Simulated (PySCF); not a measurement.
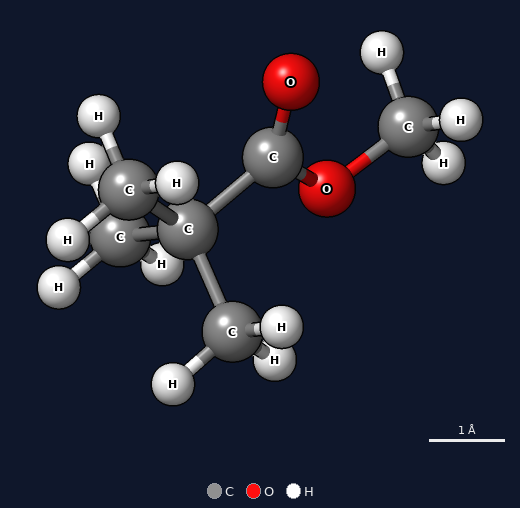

Figure 1. The structure (ball-and-stick view, seen at a tilt). Bond lengths as drawn: C–C 1.52 to 1.53 Å, C–H 1.09 Å and C–O 1.20 to 1.42 Å.

**NMR shielding calculation, with input and output: C6H12O2**

The run: NMR shielding calculation of C6H12O2 (methyl pivalate). Method and program: GIAO PBE0/IGLO-II NMR shielding, non-relativistic, gas phase (PySCF 2.14.0).

The geometry comes from this level: GFN2-xTB. It belongs to a series of runs on one base structure; here: PBE0/IGLO-II; level_shift 0.1. Figures and captions count atoms from 1; the log counts them from 0 in places.

**The input**
```
{"job": {"kind": "nmr", "xc": "PBE0", "basis": "IGLO-II", "pop": false, "scf": {"level_shift": 0.1}}, "charge": 0, "multiplicity": 1}
C      2.849153     0.298291    -0.815994
O      1.612544     0.308883    -0.118900
C      0.548414    -0.141902    -0.798354
O      0.614816    -0.535175    -1.932704
C     -0.720055    -0.085133     0.045533
C     -0.966645     1.371445     0.452216
C     -0.512452    -0.950744     1.292436
C     -1.891822    -0.613009    -0.780057
H      3.106920    -0.719465    -1.116390
H      2.786526     0.922050    -1.710096
H      3.591631     0.692779    -0.126761
H     -1.870512     1.437485     1.053702
H     -1.091879     1.997242    -0.428846
H     -0.129540     1.750261     1.032829
H     -1.407299    -0.927320     1.910072
H     -0.313857    -1.982974     1.012345
H      0.326367    -0.581103     1.876174
H     -2.806912    -0.580173    -0.194231
H     -2.024346    -0.012165    -1.675985
H     -1.706199    -1.638594    -1.088509
```

The first line tells a small driver script what to run in PySCF; the rest is the geometry in Å.

Run as:
```bash
OMP_NUM_THREADS=1 python <driver script> task.json out
```

**Log**
```
final grid: 154128 points
cycle   1  E = -385.8168363815  dE =  1.014e+00  |g| = 9.368e-01  |ddm| = 3.230e+00
cycle   2  E = -385.6592882932  dE =  1.575e-01  |g| = 1.382e+00  |ddm| = 1.354e+00
cycle   3  E = -385.9749784165  dE = -3.157e-01  |g| = 1.933e-01  |ddm| = 7.406e-01
cycle   4  E = -385.9815369697  dE = -6.559e-03  |g| = 6.347e-02  |ddm| = 1.458e-01
cycle   5  E = -385.9821470185  dE = -6.100e-04  |g| = 1.523e-02  |ddm| = 3.709e-02
cycle   6  E = -385.9821974565  dE = -5.044e-05  |g| = 4.202e-03  |ddm| = 1.295e-02
cycle   7  E = -385.9822002561  dE = -2.800e-06  |g| = 1.412e-03  |ddm| = 2.809e-03
cycle   8  E = -385.9822006010  dE = -3.449e-07  |g| = 3.779e-04  |ddm| = 9.244e-04
cycle   9  E = -385.9822006273  dE = -2.630e-08  |g| = 5.080e-05  |ddm| = 2.897e-04
cycle  10  E = -385.9822006278  dE = -5.490e-10  |g| = 1.427e-05  |ddm| = 6.857e-05
level shift removed, Fock matrix diagonalised once more
converged SCF energy = -385.9822006278

GIAO shielding tensors (ppm)
atom      isotropic    diamagn.    paramagn.     s11        s22        s33       span
  0 C      135.550     239.807    -104.257    105.652    119.757    181.239     75.587
  1 O      157.724     397.803    -240.079    -27.901    249.800    251.271    279.172
  2 C        5.607     253.924    -248.317    -91.107     36.679     71.247    162.354
  3 O      -91.078     400.935    -492.013   -376.863   -222.900    326.528    703.391
  4 C      146.419     239.344     -92.924    136.714    137.551    164.992     28.278
  5 C      159.879     244.910     -85.031    141.392    149.946    188.300     46.908
  6 C      159.959     244.994     -85.035    141.475    150.060    188.344     46.870
  7 C      161.548     243.490     -81.942    148.490    151.114    185.041     36.551
  8 H       28.327      28.882      -0.555     24.467     26.096     34.419      9.952
  9 H       28.319      28.851      -0.532     24.466     26.092     34.398      9.932
 10 H       28.520      28.890      -0.370     24.701     26.917     33.941      9.241
 11 H       31.138      31.717      -0.579     27.550     28.974     36.891      9.341
 12 H       30.999      31.423      -0.424     27.506     28.517     36.974      9.468
 13 H       30.506      31.498      -0.993     26.206     29.725     35.586      9.380
 14 H       31.146      31.797      -0.651     27.553     28.983     36.902      9.348
 15 H       31.005      31.507      -0.502     27.514     28.514     36.987      9.473
 16 H       30.509      31.579      -1.071     26.207     29.728     35.591      9.384
 17 H       31.439      31.316       0.123     27.633     29.542     37.142      9.509
 18 H       30.698      31.031      -0.333     27.296     28.220     36.578      9.283
 19 H       30.701      31.032      -0.330     27.301     28.217     36.586      9.286
```

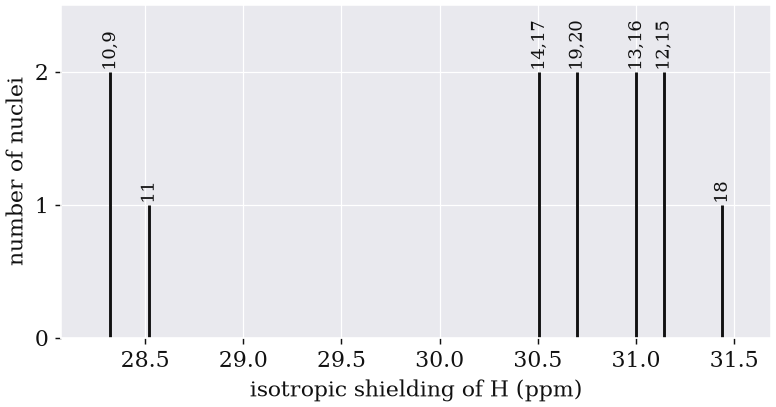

Figure 2. Isotropic shieldings of the hydrogen nuclei in this fixed geometry, labelled by atom number; shielding grows to the right, so chemical shift grows to the left. The least shielded is H10 (28.3 ppm), the most shielded H18 (31.4 ppm).

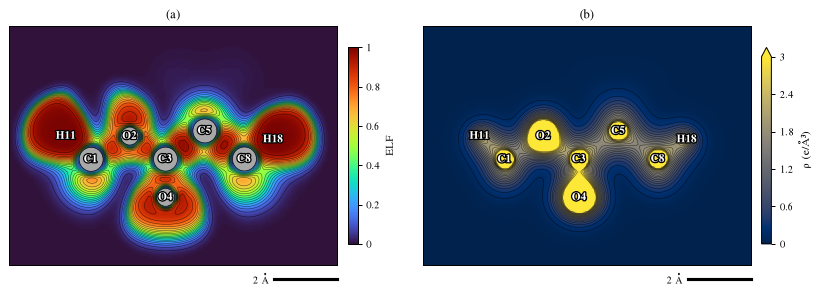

Figure 3. (a) electron localisation function; (b) total electron density on the plane of atoms O2, C3 and O4. Grey discs, where drawn, cover atomic cores. Atoms in the plane: C, O and H.

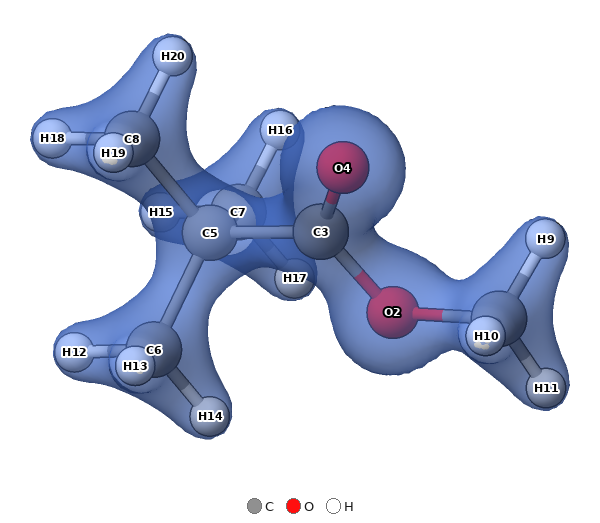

Figure 4. Isosurface of the total electron density at 1 e/Å³ (blue), seen at an oblique angle. At this value the surface is in one piece. On the grid the lowest density along these lines, outside the cores, is 2.9 e/Å³ (C–O, 1.20 Å), 1.7 e/Å³ (C–C, 1.52 Å), 1.9 e/Å³ (C–H, 1.09 Å) and 2.1 e/Å³ (C–O, 1.34 Å).

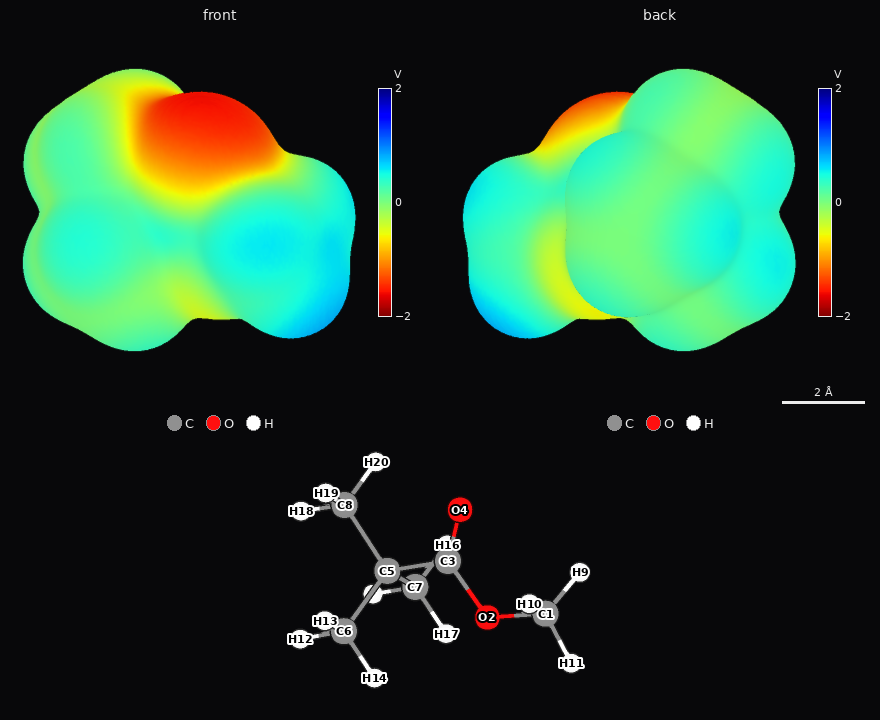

Figure 5. The molecular electrostatic potential painted on the density surface at 0.001 e/bohr³, seen at a tilt and from behind; red is negative and blue positive. The bare structure is drawn below in the same view.

**Summary**

```tsv
quantity	value
outcome	converged
total energy	−385.982201 hartree
HOMO	−7.75 eV
LUMO	0.46 eV
dipole moment	1.84 D
isotropic shielding, C	5.6 to 161.5 ppm
isotropic shielding, O	−91.1 to 157.7 ppm
isotropic shielding, H	28.3 to 31.4 ppm
hardware	1 CPU thread, shared host
wall time	42 s
peak memory	1 GiB
```

**Notes**

Settings chosen away from the usual ones: PBE0/IGLO-II; level_shift 0.1.

Hardware used: one thread of Arm Neoverse V2. The machine was shared with other jobs.
